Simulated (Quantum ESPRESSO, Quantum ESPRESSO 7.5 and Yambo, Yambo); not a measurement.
**PtS2 (1T monolayer): Bethe-Salpeter spectra with Yambo**

How far does the k mesh set the exciton binding of PtS2 (1T monolayer)?

Program: Quantum ESPRESSO 7.5 and Yambo 5.3.0. Level of theory: PBE and many-body steps on it, plane waves. Results are calculated unless marked as measured.

## Step 1: The structure

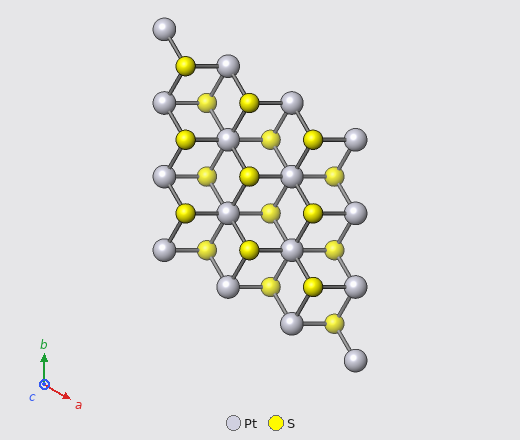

The cell as given, from above (platinum light grey, sulfur yellow). 3×3×1 cells are drawn. Some periodic images of atoms are drawn too.

The cell holds 3 atoms: 1 Pt and 2 S. Its edges and angles: a = 3.574 Å, b = 3.574 Å, c = 15.000 Å, α = 90.0°, β = 90.0°, γ = 120.0°. Vacuum lies along c.

The structure was relaxed with PBE. The runs that relaxed it are not among those shown. Spin-orbit coupling is left out unless a step names it.

## Step 2: Empty states on the mesh, 6×6×1 mesh, 168 bands

This step: Quantum ESPRESSO 7.5; DFT, PBE, plane waves, norm-conserving pseudopotentials.

The sums over transitions need many empty states on a uniform mesh; this step solves for them.

The input, pw.in:

```
&control
  calculation = 'nscf'
  prefix = 'x'
  outdir = 'o'
  pseudo_dir = 'pseudo'
/
&system
  ibrav = 0
  nat = 3
  ntyp = 2
  ecutwfc = 76.0
  nbnd = 168
  force_symmorphic = .true.
/
&electrons
  conv_thr = 1e-9
  electron_maxstep = 80
  diago_full_acc = .true.
  diago_thr_init = 5e-6
/
ATOMIC_SPECIES
  Pt 195.08 Pt.upf
  S 32.06 S.upf
CELL_PARAMETERS angstrom
  3.5735303220 0.0000000000 0.0000000000
  -1.7867651610 3.0947680400 0.0000000000
  0.0000000000 0.0000000000 15.0000000000
ATOMIC_POSITIONS crystal
  Pt 0.0000000000 0.0000000000 0.5000000000
  S 0.3333333333 0.6666666667 0.5818569338
  S 0.6666666667 0.3333333333 0.4181430662
K_POINTS automatic
  6 6 1 0 0 0
```

Run with:

```sh
$ OMP_NUM_THREADS=1 mpirun -n 4 pw.x -nk 4 -in pw.in > pw.out
```

Log:

```text
Program PWSCF v.7.5 starts

     This program is part of the open-source Quantum ESPRESSO suite
     for quantum simulation of materials; please cite
         "P. Giannozzi et al., J. Phys.:Condens. Matter 21 395502 (2009);
         "P. Giannozzi et al., J. Phys.:Condens. Matter 29 465901 (2017);
         "P. Giannozzi et al., J. Chem. Phys. 152 154105 (2020);
     in publications or presentations arising from this work. More details at

     Atomic positions and unit cell read from directory:
     o/x.save/

     Message from routine setup:
[...]
k = 0.0000 0.3849 0.0000 ( 12540 PWs)   bands (ev):

[...]
[... 9 further rows ...]
    51.1679  51.4786  51.6429  51.8701  52.2365  52.6870  52.8255  52.9193
    53.3630  53.5535  53.5977  53.9138  53.9997  54.2392  54.2702  54.3921

          k = 0.0000-0.5774 0.0000 ( 12518 PWs)   bands (ev):

     [... further k-points ...]

     highest occupied, lowest unoccupied level (ev):    -0.8916    1.1476

     XML data file, pseudopotentials, collected wavefunctions

=------------------------------------------------------------------------------=
   JOB DONE.
=------------------------------------------------------------------------------=
```

Run time: 46 s. Hardware: 4 MPI ranks of Arm Neoverse V1, shared host; peak memory 1 GiB.

Numbers from this step:

```
gap                                                           : 2.039 eV
k of the valence top                                          : 0.1667, 0.1667, 0
k of the conduction bottom                                    : 0, 0.1667, 0
least direct gap                                              : 2.065 eV
k points computed                                             : 7
lowest point of the top converged band, above the valence top : 53.8707 eV
```

On this mesh the gap is 2.039 eV.

The density comes from a self-consistent run that is not shown.

## Step 3: Conversion and set-up

This step: Yambo 5.3.0; conversion and set-up on PBE, plane waves, norm-conserving pseudopotentials.

The states are converted to the many-body program's format and the q mesh is built.

Run with:

```sh
$ (cd o/x.save; p2y > p2y.log; mv SAVE ../..); yambo > setup.log
```

Log:

```text
 Yambo, version 5.3.0

 [02] CORE Variables Setup
 =========================

  [02.01] Unit cells
  ==================

  Cell kind             :  HCP
  Atoms in the cell     :  Pt  S
  number of Pt atoms    :  1
  number of S  atoms    :  2

  List of atomic masses
  Mass of Pt    :  195.0800
  Mass of S     :  32.06000

  List of atomic coordinates    : [cc]
  Pt1       :   0.00000   0.00000  14.17295  order 1
  S1       : -0.33765E-09   3.8988       16.493      order 2
  S2       :   3.37650   1.94942  11.85264  order 3

[...]
BZ  Q-points                                      :   36

 K/Q-points units:
 rlu = crystal or reduced units; cc = cartesian coordinates; iku = interal k-units

 Q [1]          [rlu]:  0.000000  0.000000  0.000000
 Q [2]          [rlu]:  0.89679E-17  0.16667       0.0000
 Q [3]          [rlu]:  0.17936E-16  0.33333       0.0000
 Q [4]          [rlu]: -0.26904E-16 -0.50000       0.0000
 Q [5]          [rlu]:  0.166667  0.166667  0.000000
 Q [6]          [rlu]:  0.166667  0.333333  0.000000
 Q [7]          [rlu]:  0.333333  0.333333  0.000000

  [03.01] X indexes
  =================

   [03.01.01] Sigma indexes
   ========================

 [06] Game Over & Game summary
```

## Step 4: Screening and self-energy, 6×6×1 mesh, 168 bands, screening to 176.9 eV

Now the one-shot GW correction: screening in the RPA, then the self-energy of the levels asked for.

This step: G0W0 on PBE, plane waves, norm-conserving pseudopotentials.

The input, gw1.in:

```
HF_and_locXC
gw0
dyson
ppa
em1d
rim_cut
rim_w
RandQpts= 3000000
RandGvec= 100 RL
CUTGeo= "slab z"
RandGvecW= 9 RL
EXXRLvcs= 76 Ry
VXCRLvcs= 304 Ry
Chimod= "HARTREE"
% BndsRnXp
 1 | 168 |
%
NGsBlkXp= 13 Ry
% LongDrXp
 1 | 1 | 0 |
%
% GbndRnge
 1 | 168 |
%
DysSolver= "n"
ExtendOut
PPAPntXp= 27.21138 eV
% QPkrange
 1 | 7 | 10 | 17 |
%
```

Run with:

```sh
$ OMP_NUM_THREADS=1 mpirun -n 4 yambo -F gw1.in -J gw1 -C gw1 > gw1.log
```

Log:

```text
 Yambo, version 5.3.0

 [02] CORE Variables Setup
 =========================

  [... cell, symmetries and grids as in the set-up ...]

  [02.05] Energies & Occupations
  ==============================

  [X] === General ===
  [X] Electronic Temperature                        :  0.000000  0.000000 [eV K]
  [X] Bosonic    Temperature                        :  0.000000  0.000000 [eV K]
  [X] Finite Temperature mode                       : no
  [X] El. density                                   :  0.18084E+24 [cm-3]
[...]
Sc bands terminator                              : no
  Sx RL components                                 :  12631

  QP @ state[ 1 ] K range                          :   1   7
  QP @ state[ 1 ] b range                          :  10  17
  GF energies kind                                 : Perdew, Burke & Ernzerhof(X)+Perdew, Burke & Ernzerhof(C)
  GF WF`s kind                                     : Perdew, Burke & Ernzerhof(X)+Perdew, Burke & Ernzerhof(C)
  Xs energies kind                                 : Perdew, Burke & Ernzerhof(X)+Perdew, Burke & Ernzerhof(C)
  Xs WF`s kind                                     : Perdew, Burke & Ernzerhof(X)+Perdew, Burke & Ernzerhof(C)

 [14] Game Over & Game summary
```

Numbers from this step:

```
G0W0 gap on the mesh                         : 3.271 eV
starting gap on the mesh                     : 2.039 eV
k of the valence top                         : 0, 0.1667, 0
k of the conduction bottom                   : 0, 0.1667, 0
least direct G0W0 gap on the computed points : 3.271 eV
```

The gap on the mesh goes from 2.04 eV to 3.27 eV, a correction of +1.23 eV.

The gap opens by 1.232 eV; the next steps shift the empty bands rigidly by 1.206 eV, the correction at the start's least direct gap.

## Step 5: Excitons

Optical absorption needs the electron-hole interaction, solved here in a basis of vertical transitions on the mesh.

This step: Bethe-Salpeter equation on PBE with a scissors shift, plane waves, norm-conserving pseudopotentials.

The input, bse2.in:

```
optics
bss
bse
em1s
dipoles
rim_cut
rim_w
RandQpts= 3000000
RandGvec= 100 RL
CUTGeo= "slab z"
RandGvecW= 9 RL
Chimod= "HARTREE"
BSKmod= "SEX"
BSEmod= "resonant"
BSSmod= "d"
BSENGexx= 30 Ry
BSENGBlk= 6 Ry
% BSEQptR
 1 | 1 |
%
% BSEBands
 7 | 20 |
%
% BEnRange
 0 | 8 | eV
%
% BDmRange
 0.1 | 0.1 | eV
%
BEnSteps= 161
% BLongDir
 1 | 0 | 0 |
%
% BndsRnXs
 1 | 86 |
%
NGsBlkXs= 6 Ry
% LongDrXs
 1 | 1 | 0 |
%
% KfnQP_E
 1.206 | 1.0 | 1.0 |
%
WRbsWF
```

Run with:

```sh
$ OMP_NUM_THREADS=1 mpirun -n 4 yambo -F bse2.in -J bse2 -C bse2 > bse2.log
```

Log:

```text
 Yambo, version 5.3.0

 [02] CORE Variables Setup
 =========================

  [... cell, symmetries and grids as in the set-up ...]

  [02.05] Energies & Occupations
  ==============================

  [X] === General ===
  [X] Electronic Temperature                        :  0.000000  0.000000 [eV K]
  [X] Bosonic    Temperature                        :  0.000000  0.000000 [eV K]
  [X] Finite Temperature mode                       : no
  [X] El. density                                   :  0.18084E+24 [cm-3]
  [X] Fermi Level                                   : -0.891555 [eV]

  [X] === Gaps and Widths ===
  [X] Conduction Band Min                           :  2.039191 [eV]
  [X] Valence Band Max                              :  0.000000 [eV]
  [X] Filled Bands                                  :  15
  [X] Empty Bands                                   :   16  168
  [X] Direct Gap                                    :  2.064824 [eV]
  [X] Direct Gap localized at k                     :  2
  [X] Indirect Gap                                  :  2.039191 [eV]
  [X] Indirect Gap between kpts                     :   5   2
  [X] Last valence band width                       :  1.366429 [eV]
  [X] 1st conduction band width                     :  1.156562 [eV]

 [03] Transferred momenta grid and indexing
 ==========================================

 [BZ sampling] Q-grid is User defined and/or read from the database

 IBZ Q-points                                      :   7
 BZ  Q-points                                      :   36

 K/Q-points units:
 rlu = crystal or reduced units; cc = cartesian coordinates; iku = interal k-units

 Q [1]          [rlu]:  0.000000  0.000000  0.000000
 Q [2]          [rlu]:  0.89679E-17  0.16667       0.0000
 Q [3]          [rlu]:  0.17936E-16  0.33333       0.0000
 Q [4]          [rlu]: -0.26904E-16 -0.50000       0.0000
 Q [5]          [rlu]:  0.166667  0.166667  0.000000
 Q [6]          [rlu]:  0.166667  0.333333  0.000000
 Q [7]          [rlu]:  0.333333  0.333333  0.000000

  [03.01] X + BSE indexes
  =======================

   [03.01.01] Sigma indexes
   ========================

 [04] Coloumb potential Random Integration (RIM)
 ===============================================

 Performing RIM of v_slab

  [04.01] RIM initialization
  ==========================

  * Diagonal components only detected *

  8 x (sBL volume)        :  0.049240 [a.u.]
  sBZ random points       :  3000000
  Points outside the sBZ  :  24001124
  RL volume               :  0.221578 [a.u.]
  Integrated volume       :  0.221567 [a.u.]

  [04.02] RIM integrals
  =====================

  Gamma point sphere radius             :  0.042044 [a.u.]
  Points outside the sphere             :  2398760
  [Int_sBZ(q=0) 1/q^2]*(Vol_sBZ)^(-1/3) =:  7.537040
                                 should be <:  7.795600

  Summary of Coulomb integrals for non-metallic bands |Q|[au] RIM/Bare

  Q [1] 0.100000E-4 0.966833 * Q [2] 0.179061 1.019960
  Q [5] 0.310143 1.030508 * Q [3] 0.358123 1.026927
  Q [6] 0.473752 1.018421 * Q [4] 0.537184 1.015215
  Q [7] 0.620286 1.011349
  Non-periodic chartesian directions : none
  Optical renormalization            :  28.34589 [au]
  Polarizability dimension           : length

 [05] Coloumb potential CutOffslab
 =================================

 Cut directionsZ
 Slab Cutoff:Z
 Symmetry test passed : yes

 [WARNING] [Xs] User bands 1-86 break level degeneracy

 [06] External/Internal QP corrections
 =====================================

 [QP_apply] Action to be applied: USER defined scissor

  [06.01]  QP corrections report
  ==============================

  [K+QP] === General ===
  [K+QP] Electronic Temperature                     :  0.000000  0.000000 [eV K]
  [K+QP] Bosonic    Temperature                     :  0.000000  0.000000 [eV K]
  [K+QP] Finite Temperature mode                    : no
  [K+QP] El. density                                :  0.18084E+24 [cm-3]
  [K+QP] Fermi Level                                :  0.000000 [eV]

[...]
[WARNING] [r,Vnl^pseudo] included in position and velocity dipoles.

  [WARNING] In case H contains other non local terms, these are neglected

 [08] Static Dielectric Matrix
 =============================

 [WR./bse2//ndb.em1s]------------------------------------------------------------
  Brillouin Zone Q/K grids (IBZ/BZ)                :    7   36    7   36
  RL vectors                                       :  15319 [WF]
  Coulomb cutoff potential                         : slab z
  Electronic Temperature                           :  0.000000 [K]
  Bosonic    Temperature                           :  0.000000 [K]
  Static diel. fun.  energies                      : Perdew, Burke & Ernzerhof(X)+Perdew, Burke & Ernzerhof(C)
  wavefunctions                                    : Perdew, Burke & Ernzerhof(X)+Perdew, Burke & Ernzerhof(C)
  Global Gauge                                     : length
  X matrix size                                    :  305
  X band range                                     :    1   86
  X e/h energy range                               : -1.000000 -1.000000 [eV]
  X Time ordering                                  : T
  X Hxc Kernel                                     : HARTREE
  X Drude frequency                                :  0.000000  0.000000
  X poles                                          :  100.0000 [o/o]
  RL vectors in the sum                            :  15319
  [r,Vnl] included                                 : yes
  Field direction                                  :  0.707107E-5  0.707107E-5   0.00000
  BZ energy Double Grid                            : no
  BZ energy DbGd points                            : 0
  BZ Q point size factor                           : -1.000000
  X Optical Averaged directions                    : none

 [09] Bethe Salpeter Equation driver
 ===================================

 [WARNING] Coulomb cutoff at q=0. Default/Suggested Lkind= bar

  [09.01] Bethe Salpeter Equation @q1
  ===================================

   [09.01.01] Transition pre-analysis @q1
   ======================================

   [09.01.02] Transition Groups build-up @q1
   =========================================

   [BSK] Transition groups (total):  14
   [BSK] Size (resonant):  1620
   [BSK]         (total):  1620
   [BSK] N. of matrices :  1

   [09.01.03] Loading Dipoles @q1
   ==============================

   [09.01.04] Independent Particles properties @q1
   ===============================================

   Optical renormalization       :  28.34589 [a.u.]
   Polarizability dimension      : length

   ==========================================================

   [BSE] Exchange components :  3091
   [BSE] Correlation components :   305  1449

    [09.01.05.01] RIM-W interpolation
    =================================

    [WARNING] RIM-W works only for 2D semiconductors with slab cutoff
    Found compatible q grid: 2D
    q_min[ 1 ]:  0.16667      0.24765E-11   0.0000     [rlu]
     0.166667  0.083333  0.000000 [iku]
    q_min[ 2 ]:  0.20260E-16  0.16667       0.0000     [rlu]
     0.20260E-16  0.16667       0.0000     [iku]
    G-vectors :   9
    G-vectors loaded:   63
    Number of interpolated frequencies:  1

    Evaluating coefficients q = 0

    [09.01.05.02] RIM-W integrals
    =============================

    8 x (sBL volume)        :  0.049240 [a.u.]
    sBZ random points       :  3000000
    Points outside the sBZ  :  24001124
    RL volume               :  0.221578 [a.u.]
    Integrated volume       :  0.221567 [a.u.]

    [09.01.05.03] RIM integrals
    ===========================

    Comparison between head Wc = W - v averages: < Wc > [au] RIM-W/RIM

     < -Wc [Q = 1] > 0.359583E-1 0.448494E-4 * < -Wc [Q = 2] > 0.005448 0.005258
     < -Wc [Q = 3] > 0.973821E-3 0.953834E-3 * < -Wc [Q = 4] > 0.324999E-3 0.321414E-3
     < -Wc [Q = 5] > 0.001429 0.001394 * < -Wc [Q = 6] > 0.458829E-3 0.453117E-3
     < -Wc [Q = 7] > 0.211547E-3 0.209251E-3

    Comparison between head Wc = W - v averages: < Wc > [au] RIM-W/RIM

     < -Wc [G = 1,G`=0] > 0.359583E-1 0.448494E-4 * < -Wc [G = 2,G`=0] >-0.002274 0.000000
     < -Wc [G = 3,G`=0] >-0.002274 0.000000 * < -Wc [G = 4,G`=0] > 0.488269E-4  0.00000
     < -Wc [G = 5,G`=0] > 0.487840E-4  0.00000 * < -Wc [G = 6,G`=0] > 0.117798E-3  0.00000
     < -Wc [G = 7,G`=0] > 0.117838E-3  0.00000 * < -Wc [G = 8,G`=0] >-0.310824E-4  0.00000
     < -Wc [G = 9,G`=0] >-0.310836E-4  0.00000

    [09.01.05.04] Screened interaction header I/O
    =============================================

    [09.01.05.05] Main kernel loop
    ==============================

    [09.01.05.06] Wave-Function Phases
    ==================================

    [BSE] WF phases found       :  74.82993 [o/o]

   [09.01.06] BSE solver(s) @q1
   ============================

   [09.01.07] Diago Solver @q1
   ===========================

 [12] Game Over & Game summary
```

This step gave:

- transitions in the window: 1620
- direct gap of the transition levels: 3.271 eV
- lowest state: 2.279 eV
- first strong exciton (over a fiftieth of the strongest listed): 2.336 eV
- binding of the lowest state below the direct gap: 0.9915 eV

The lowest state lies at 2.279 eV, 0.991 eV under the direct gap.

Lines within 3 meV are set at the lowest of them, and the highest group, which the list may cut short, is left out; lines within 3 meV are set at the lowest of them, and the highest group, which the list may cut short, is left out. Lines of the exciton spectrum (strongest = 100):

| position (eV) | lines merged | strength, relative |
| --- | --- | --- |
| 2.279 | 2 | 0.0 |
| 2.336 | 1 | 1.1 |
| 2.355 | 2 | 100 |
| 2.371 | 2 | 18 |
| 2.378 | 1 | 0.5 |
| 2.387 | 1 | 0.0 |
| 2.390 | 1 | 0.0 |
| 2.402 | 1 | 0.0 |
| 2.423 | 1 | 0.0 |
| 2.430 | 2 | 4.8 |
| 2.435 | 1 | 1.0 |
| 2.438 | 1 | 0.0 |
| 2.466 | 1 | 0.5 |
| 2.474 | 1 | 0.1 |
| 2.546 | 2 | 0.3 |

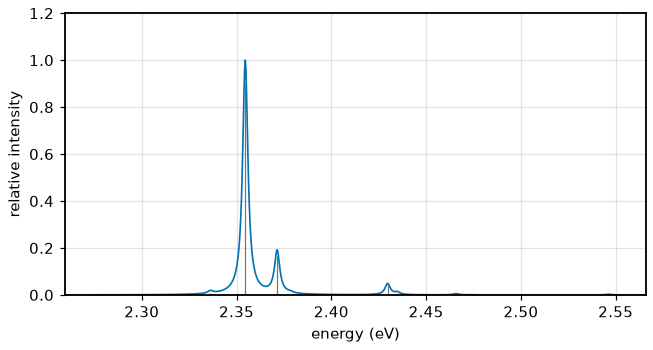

The exciton spectrum, broadened with Lorentzians of width 0.0033 eV; bars mark the lines.

The Im polarisability of the sheet has structure finer than the step of the table below, so its rows give means over 0.5 eV, whole bins alone (the curve runs from 0 to 8 eV). Peaks (eV: height): BSE 2.35: 52.4, 2.85: 23.1, 6.85: 10.8; no electron-hole interaction 3.30: 28.2, 3.80: 24.4, 4.15: 20.5, 5.05: 10.3, 7.95: 9.45.

Sheet polarisability (bohr); field along x; broadening 0.1 eV; transition window only. Limits: finite bands, cutoff and mesh; no spin polarisation; d states lean on the start; no spin-orbit coupling; exciton not shown settled in the k mesh. Table of Im polarisability of the sheet by photon energy; means over each step:

| photon energy (eV) | BSE | no electron-hole interaction |
| --- | --- | --- |
| 0.5 | 0.274 | 0.119 |
| 1.0 | 0.472 | 0.163 |
| 1.5 | 1.08 | 0.242 |
| 2.0 | 6.85 | 0.408 |
| 2.5 | 29.3 | 0.903 |
| 3.0 | 17.1 | 6.24 |
| 3.5 | 9.56 | 21.4 |
| 4.0 | 7.47 | 18.6 |
| 4.5 | 7.06 | 12.0 |
| 5.0 | 2.92 | 8.11 |
| 5.5 | 2.76 | 7.66 |
| 6.0 | 4.44 | 3.69 |
| 6.5 | 4.59 | 2.73 |
| 7.0 | 7.83 | 4.40 |
| 7.5 | 4.27 | 4.32 |

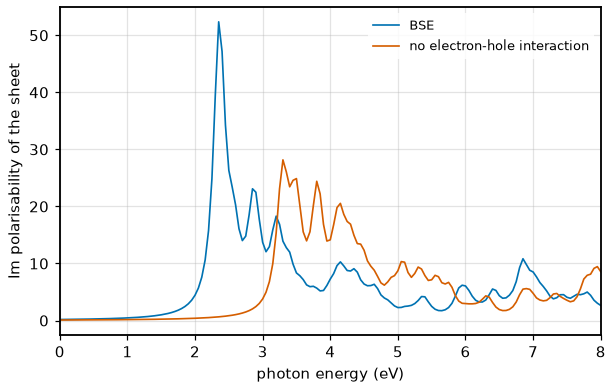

Im polarisability of the sheet against photon energy.

[end of part 1 of 4]

[Paths, hosts, dates, memory and timing lines, banners, echoed tables and standing remarks are left out of the program output.]

[Logs are printed without paths, hosts, clocks, repeated set-up lines and the standing remarks that a program may print on its own settings, such as how far it seeks lower states.]

[Runs of the session that timed out or met a known fault of the program may be left out.]

[Hosts, paths, dates, database ids (printed as entryN), source tags and the programs' standing remarks are cut or masked in the printed files.]
